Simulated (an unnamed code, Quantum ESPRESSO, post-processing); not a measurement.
# Gate doping of 1T-NiTe2, 1 layer, part 6 of 7

Aim: where the induced charge goes and how the bands change when 1T-NiTe2, 1 layer is doped by a gate.

Quantum ESPRESSO 7.5; plane-wave DFT, PBE, GBRV ultrasoft pseudopotentials; geometry by the unnamed code with PAW datasets.

So far. Step 8 (Density by pp.x): The density integrates to 29.975 electrons, as the 29.98 of the input ask. Step 14 (Band structure: charge 0.0742 e against a gate): By band count these two levels touch or overlap: there is no gap, and they are no band edges.

## 19. Band structure: charge 0.1485 e against a gate

g3.bands.in

```
&control
  prefix = 'g3.bands'
  outdir = './out'
  pseudo_dir = './pseudo'
  calculation = 'bands'
  tefield = .true.
  dipfield = .true.
  gate = .true.
/
&system
  ibrav = 0
  nat = 3
  ntyp = 2
  ecutwfc = 40
  ecutrho = 200
  occupations = 'smearing'
  smearing = 'fd'
  degauss = 0.004
  edir = 3
  emaxpos = 0.224696
  eopreg = 0.01
  eamp = 0.0
  zgate = 0.236696
  block = .true.
  block_1 = 0.155077
  block_2 = 0.318316
  block_height = 2.0
  tot_charge = 0.1485
  nbnd = 21
/
&electrons
  conv_thr = 1e-07
  mixing_beta = 0.4
  electron_maxstep = 120
  mixing_mode = 'local-TF'
/
ATOMIC_SPECIES
  Te  127.6000  te_pbe_v1.uspp.F.UPF
  Ni  58.6934  ni_pbe_v1.4.uspp.F.UPF
CELL_PARAMETERS angstrom
  3.78741583233186 0.00000000000000 0.00000000000000
  -1.89370791616593 3.27999832549477 0.00000000000000
  0.00000000000000 0.00000000000000 24.50396166100000
ATOMIC_POSITIONS crystal
  Te  0.666666666667 0.333333333333 0.444446763712
  Ni  -0.000000000000 0.000000000000 0.499999998952
  Te  0.333333333333 0.666666666667 0.555553237336
K_POINTS crystal_b
4
  0.0000000000 0.0000000000 0.0000000000 14
  0.5000000000 0.0000000000 0.0000000000 14
  0.3333333333 0.3333333333 0.0000000000 14
  0.0000000000 0.0000000000 0.0000000000 1
```

Started as:

```
> cp -r out/g3.save out/g3.bands.save
> cp out/g3.xml out/g3.bands.xml
> OMP_NUM_THREADS=1 mpirun -n 4 pw.x -nk 4 -in g3.bands.in > g3.bands.out
```

The log of the run:

```text
[banner, memory and clock lines left out]
Program PWSCF v.7.5 starts
[citation notice left out]

[...]
Message from routine setup:
[...]
bravais-lattice index     =            0
     lattice parameter (alat)  =       7.1572  a.u.
     unit-cell volume          =    2054.2321 (a.u.)^3
     number of atoms/cell      =            3
     number of atomic types    =            2
     number of electrons       =        29.85
     number of Kohn-Sham states=           21
     kinetic-energy cutoff     =      40.0000  Ry
     charge density cutoff     =     200.0000  Ry
     Exchange-correlation=  SLA  PW   PBX  PBC
                           (   1   4   3   4   0   0   0)

[...]
PseudoPot. # 1 for Te read from file:
     ./pseudo/te_pbe_v1.uspp.F.UPF
     Pseudo is Ultrasoft + core correction, Zval =  6.0
     Generated by new atomic code, or converted to UPF format
     Using radial grid of  891 points,  5 beta functions with:
                l(1) =   0
                l(2) =   0
                l(3) =   1
                l(4) =   1
                l(5) =   2
     Q(r) pseudized with  6 coefficients,  rinner =    1.800   1.800   1.800
                                                       1.800   1.800

     PseudoPot. # 2 for Ni read from file:
     ./pseudo/ni_pbe_v1.4.uspp.F.UPF
     Pseudo is Ultrasoft + core correction, Zval = 18.0
     Generated by new atomic code, or converted to UPF format
     Using radial grid of  865 points,  6 beta functions with:
                l(1) =   0
                l(2) =   0
                l(3) =   1
                l(4) =   1
                l(5) =   2
                l(6) =   2
     Q(r) pseudized with 10 coefficients,  rinner =    0.980   0.980   0.980
                                                       0.980   0.980

     atomic species   valence    mass     pseudopotential
     Te                6.00   127.60000     Te( 1.00)
     Ni               18.00    58.69340     Ni( 1.00)

      6 Sym. Ops. (no inversion) found

                                    s                        frac. trans.

      isym =  1     identity

 cryst.   s( 1) = (     1          0          0      )
                  (     0          1          0      )
                  (     0          0          1      )

 cart.    s( 1) = (  1.0000000  0.0000000  0.0000000 )
                  (  0.0000000  1.0000000  0.0000000 )
                  (  0.0000000  0.0000000  1.0000000 )

      isym =  2     120 deg rotation - cryst. axis [0,0,1]

 cryst.   s( 2) = (     0          1          0      )
                  (    -1         -1          0      )
                  (     0          0          1      )

 cart.    s( 2) = ( -0.5000000 -0.8660254  0.0000000 )
                  (  0.8660254 -0.5000000  0.0000000 )
                  (  0.0000000  0.0000000  1.0000000 )

      isym =  3     120 deg rotation - cryst. axis [0,0,-1]

 cryst.   s( 3) = (    -1         -1          0      )
                  (     1          0          0      )
                  (     0          0          1      )

 cart.    s( 3) = ( -0.5000000  0.8660254  0.0000000 )
                  ( -0.8660254 -0.5000000  0.0000000 )
                  (  0.0000000  0.0000000  1.0000000 )

      isym =  4     inv. 180 deg rotation - cart. axis [1,0,0]

 cryst.   s( 4) = (    -1          0          0      )
                  (     1          1          0      )
                  (     0          0          1      )

 cart.    s( 4) = ( -1.0000000  0.0000000  0.0000000 )
                  (  0.0000000  1.0000000  0.0000000 )
                  (  0.0000000  0.0000000  1.0000000 )

      isym =  5     inv. 180 deg rotation - cryst. axis [0,1,0]

 cryst.   s( 5) = (     1          1          0      )
                  (     0         -1          0      )
                  (     0          0          1      )

 cart.    s( 5) = (  0.5000000  0.8660254  0.0000000 )
                  (  0.8660254 -0.5000000  0.0000000 )
                  (  0.0000000  0.0000000  1.0000000 )

      isym =  6     inv. 180 deg rotation - cryst. axis [1,1,0]

 cryst.   s( 6) = (     0         -1          0      )
                  (    -1          0          0      )
                  (     0          0          1      )

 cart.    s( 6) = (  0.5000000 -0.8660254  0.0000000 )
                  ( -0.8660254 -0.5000000  0.0000000 )
                  (  0.0000000  0.0000000  1.0000000 )

[...]
number of k points=    43  Fermi-Dirac smearing, width (Ry)=  0.0040
[...]
Dense  grid:    98003 G-vectors     FFT dimensions: (  36,  36, 216)

     Smooth grid:    70273 G-vectors     FFT dimensions: (  30,  30, 192)

     Adding charged plate to compensate the charge of the system - add_gatefield
     see PRB 89, 245406 (2014), works only for 2D systems perpendicular to z
                                i.e. 3rd lattice vector is (0,0,c)

        prefactor of the potential in [Ha a.u.]:     0.021033
               position of the gate within cell:     0.23670
         ion-gate + gate-gate contribution to the total energy:    11.311142
                         gate-gate contribution:     0.024105

        Adding potential to prevent charge spilling into region of the gate
        Potential is linearly increased and decreased within the first/last eopreg of block_size
        block_size =  0.16324 in units of unit cell length
        block_height =  2.00000 in Ry

     Check: negative core charge=   -0.000002

     The potential is recalculated from file :
     ./out/g3.bands.save/charge-density

     negative rho (up, down):  1.452E-03 0.000E+00

     Adding external electric field

     Computed dipole along edir(3) :
        Elec. dipole         -1.9377 Ry au,         -4.9252 Debye
        Ion. dipole          -1.9312 Ry au,         -4.9087 Debye
        Dipole                1.0641 Ry au,          2.7046 Debye
        Dipole field          0.0065 Ry au,

        Potential amp.       -0.5968 Ry
        Total length         45.8427 bohr

     Starting wfcs are   21 randomized atomic wfcs

     Band Structure Calculation
     Davidson diagonalization with overlap

     Computing kpt #:     1  of    11 on this pool

     Computing kpt #:     2  of    11 on this pool

     Computing kpt #:     3  of    11 on this pool

     Computing kpt #:     4  of    11 on this pool

     Computing kpt #:     5  of    11 on this pool

     Computing kpt #:     6  of    11 on this pool

     Computing kpt #:     7  of    11 on this pool

     Computing kpt #:     8  of    11 on this pool

     Computing kpt #:     9  of    11 on this pool

     Computing kpt #:    10  of    11 on this pool

     Computing kpt #:    11  of    11 on this pool

     ethr =  3.35E-10,  avg # of iterations = 62.8

     End of band structure calculation

          k = 0.0000 0.0000 0.0000 (  8739 PWs)   bands (ev):

  -105.8164 -66.2188 -66.2188 -66.2152 -15.3252 -13.3373  -6.7395  -5.6073
    -5.6073  -4.3877  -4.3877  -3.7391  -2.5742  -1.6120  -1.6120  -0.4361
    -0.4361   1.7630   2.2616   2.5782   3.1185

          k = 0.0357 0.0206 0.0000 (  8771 PWs)   bands (ev):

  -105.8164 -66.2189 -66.2189 -66.2152 -15.3105 -13.3294  -6.7265  -5.6276
    -5.6039  -4.3967  -4.3932  -3.7481  -2.5548  -1.7204  -1.6508  -0.5247
    -0.4364   1.7854   2.2873   2.6810   3.1452

[...]
```

Numbers from this step:

```
valence top, on the run's zero       : -1.612 eV
conduction bottom, on the run's zero : -2.003 eV
```

Band numbers count within the set of bands kept for display. Electronic bands along the path, in eV, zero at the Fermi level; # counts the bands kept:

```tsv
point	#6	#7	#8	#9	#10	#11	#12	#13
Γ	-1.65	-0.49	0.48	0.48	1.65	1.65	3.85	4.35
M	-2.08	-2.07	-1.96	-1.78	0.92	1.39	3.18	5.28
K	-2.70	-2.16	-1.62	-1.58	0.45	0.45	4.68	6.56
Γ	-1.65	-0.49	0.48	0.48	1.65	1.65	3.85	4.35
```

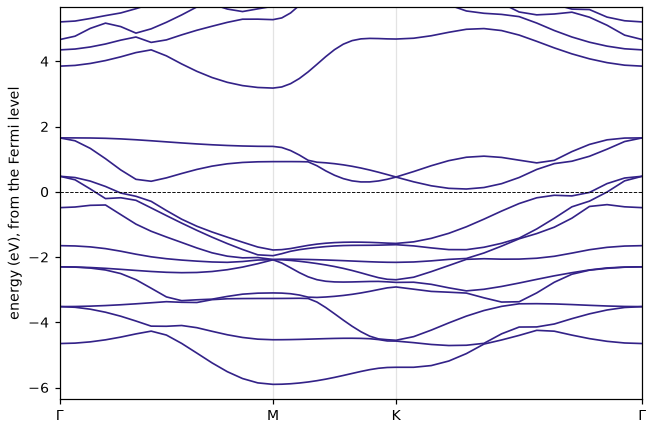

Electronic bands along the path.

By band count these two levels touch or overlap: there is no gap, and they are no band edges.

## 20. Induced charge

Planar mean against z:

```tsv
z (Å)	planar mean (e/Å³)
5	-6.5e-7
6	-6.7e-6
7	-7.6e-5
8	-6.7e-4
9	-0.00396
10	-0.00664
11	-1.0e-3
12	2.8e-4
13	1.9e-5
14	-7.5e-5
15	-6.0e-5
16	9.9e-6
17	5.4e-6
18	1.2e-6
19	1.9e-7
```

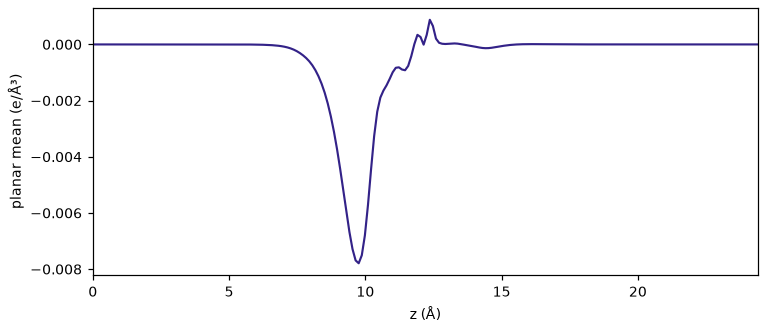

Planar mean, plotted against z.

Table of running integral, electrons below z by z:

```tsv
z (Å)	running integral, electrons below z (e/Å²)
4	-3.0e-8
6	-3.3e-6
8	-3.6e-4
10	-0.00912
12	-0.0121
14	-0.0119
16	-0.0120
18	-0.0120
20	-0.0120
22	-0.0120
24	-0.0120
```

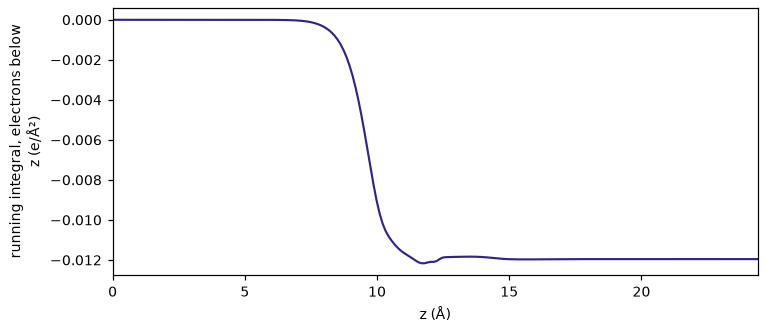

Running integral, electrons below z against z.

## 21. Projections on atomic orbitals

projwfc.x splits the states by atom and orbital; the spilling says how much the atomic basis misses.

pdos.in

```
&projwfc
  prefix = 'g3'
  outdir = './out'
  filpdos = 'pdos'
  Emin = -5.088
  Emax = 0.912
  DeltaE = 0.04
  ngauss = 0
  degauss = 0.005
/
```

Started as:

```
> OMP_NUM_THREADS=1 mpirun -n 4 projwfc.x -in pdos.in > pdos.out
```

The log of the run:

```text
[banner, memory and clock lines left out]
Program PROJWFC v.7.5 starts

          URL

     ./out/g3.save/

     IMPORTANT: XC functional enforced from input :
     Exchange-correlation= PBE
                           (   1   4   3   4   0   0   0)
     Any further DFT definition will be discarded
     Please, verify this is what you really want

     Adding charged plate to compensate the charge of the system - add_gatefield
     see PRB 89, 245406 (2014), works only for 2D systems perpendicular to z
                                i.e. 3rd lattice vector is (0,0,c)

        prefactor of the potential in [Ha a.u.]:     0.021033
               position of the gate within cell:     0.23670
         ion-gate + gate-gate contribution to the total energy:    11.311142
                         gate-gate contribution:     0.024105

        Adding potential to prevent charge spilling into region of the gate
        Potential is linearly increased and decreased within the first/last eopreg of block_size
        block_size =  0.16324 in units of unit cell length
        block_height =  2.00000 in Ry

     Check: negative core charge=   -0.000002

     negative rho (up, down):  1.452E-03 0.000E+00

     Adding external electric field

     Computed dipole along edir(3) :
        Dipole                1.0641 Ry au,          2.7046 Debye
        Dipole field          0.0065 Ry au,

        Potential amp.       -0.5968 Ry
        Total length         45.8427 bohr

     Gaussian broadening (read from input): ngauss,degauss=   0    0.005000

     Calling projwave ....
     one sub-group per band group will be used

     linear algebra parallelized on   4 procs

  Problem Sizes
  natomwfc =           21
  nx       =           11
  nbnd     =           21
  nkstot   =           19
  npwx     =         2256
  nkb      =           44

     Atomic states used for projection
     (read from pseudopotential files):

     state #   1: atom   1 (Te ), wfc  1 (l=0 m= 1)
     state #   2: atom   1 (Te ), wfc  2 (l=1 m= 1)
     state #   3: atom   1 (Te ), wfc  2 (l=1 m= 2)
     state #   4: atom   1 (Te ), wfc  2 (l=1 m= 3)
     state #   5: atom   2 (Ni ), wfc  1 (l=0 m= 1)
     state #   6: atom   2 (Ni ), wfc  2 (l=1 m= 1)
     state #   7: atom   2 (Ni ), wfc  2 (l=1 m= 2)
     state #   8: atom   2 (Ni ), wfc  2 (l=1 m= 3)
     state #   9: atom   2 (Ni ), wfc  3 (l=2 m= 1)
     state #  10: atom   2 (Ni ), wfc  3 (l=2 m= 2)
     state #  11: atom   2 (Ni ), wfc  3 (l=2 m= 3)
     state #  12: atom   2 (Ni ), wfc  3 (l=2 m= 4)
     state #  13: atom   2 (Ni ), wfc  3 (l=2 m= 5)
     state #  14: atom   2 (Ni ), wfc  4 (l=0 m= 1)
     state #  15: atom   2 (Ni ), wfc  5 (l=1 m= 1)
     state #  16: atom   2 (Ni ), wfc  5 (l=1 m= 2)
     state #  17: atom   2 (Ni ), wfc  5 (l=1 m= 3)
     state #  18: atom   3 (Te ), wfc  1 (l=0 m= 1)
     state #  19: atom   3 (Te ), wfc  2 (l=1 m= 1)
     state #  20: atom   3 (Te ), wfc  2 (l=1 m= 2)
     state #  21: atom   3 (Te ), wfc  2 (l=1 m= 3)

[... projections of each state ...]
Lowdin Charges:

     Atom #   1: total charge =   5.3118, s =  1.7499,
     Atom #   1: total charge =   5.3118, p =  3.5619, pz=  1.2461, px=  1.1579, py=  1.1579,
     Atom #   1: total charge =   5.3118, d =  0.0000, dz2=  0.0000, dxz=  0.0000, dyz=  0.0000, dx2-y2=  0.0000, dxy=  0.0000,
     Atom #   2: total charge =  18.8727, s =  2.5981,
     Atom #   2: total charge =  18.8727, p =  7.5692, pz=  2.5138, px=  2.5277, py=  2.5277,
     Atom #   2: total charge =  18.8727, d =  8.7054, dz2=  1.9156, dxz=  1.6207, dyz=  1.6207, dx2-y2=  1.7742, dxy=  1.7742,
     Atom #   3: total charge =   5.4683, s =  1.7397,
     Atom #   3: total charge =   5.4683, p =  3.7286, pz=  1.3450, px=  1.1918, py=  1.1918,
     Atom #   3: total charge =   5.4683, d =  0.0000, dz2=  0.0000, dxz=  0.0000, dyz=  0.0000, dx2-y2=  0.0000, dxy=  0.0000,
     Spilling Parameter:   0.0067
```

Read from the output:

* spilling of the projection: 0.0067

The density of states has structure finer than the step of the table below, so its rows give means over 0.25 eV, whole bins alone (the curve runs from -3.00 to 3.04 eV). Peaks (eV: height): -2.920: 4.33, -2.440: 4.63, -2.080: 13.2, -1.680: 6.43, -1.200: 4.32, -0.160: 3.14, 1.200: 4.79.

Gaussian width 0.005 Ry. The density of states by energy, zero at the Fermi level; means over each step:

```tsv
energy (eV)	density of states (states/eV a cell)
-2.75	3.21
-2.50	4.03
-2.25	4.28
-2.00	7.73
-1.75	5.76
-1.50	3.97
-1.25	3.47
-1.00	0.988
-0.75	2.23
-0.50	0.966
-0.25	1.77
0.00	1.08
0.25	2.22
0.50	2.85
0.75	2.69
1.00	3.69
1.25	2.86
1.50	1.45
1.75	0.413
2.00	0
```

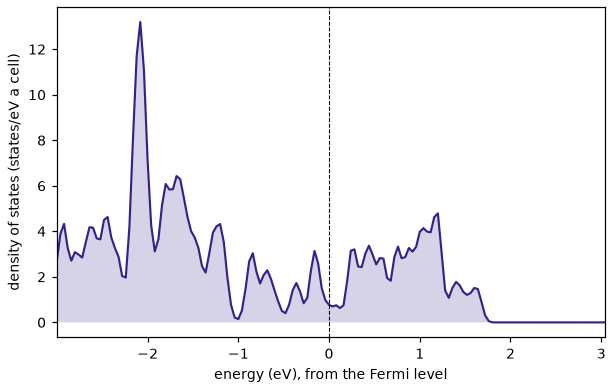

Density of states, plotted against energy.

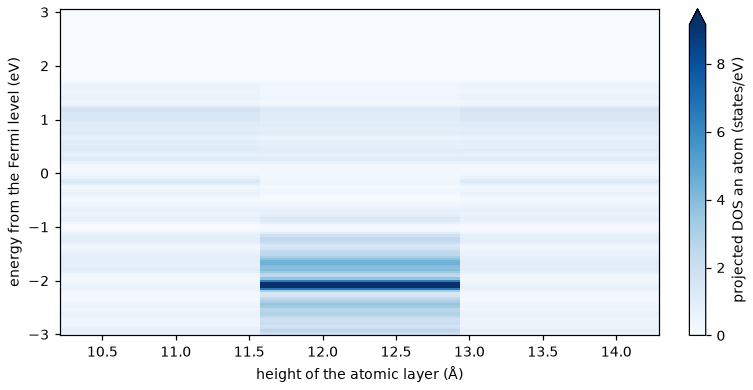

Projected DOS an atom over height of the atomic layer and energy from the Fermi level. Columns are the atomic layers from the bottom up.

The atomic orbitals miss 0.7 % of the occupied states; for empty states the projections can miss much more.

On so few k points the sharp peaks and dips of the DOS are largely sampling.

(Continued in part 7 of 7.)

[Logs are printed without paths, hosts, clocks, repeated set-up lines and the standing remarks that a program may print on its own settings, such as how far it seeks lower states.]

[Hosts, paths, dates, database ids (printed as entryN), source tags and the programs' standing remarks are cut or masked in the printed files.]

[Maps of the electrostatic potential energy from the unnamed code leave out the sawtooth potential of an applied field or a dipole correction, so their vacuum need not be flat; planar profiles and work functions include it.]
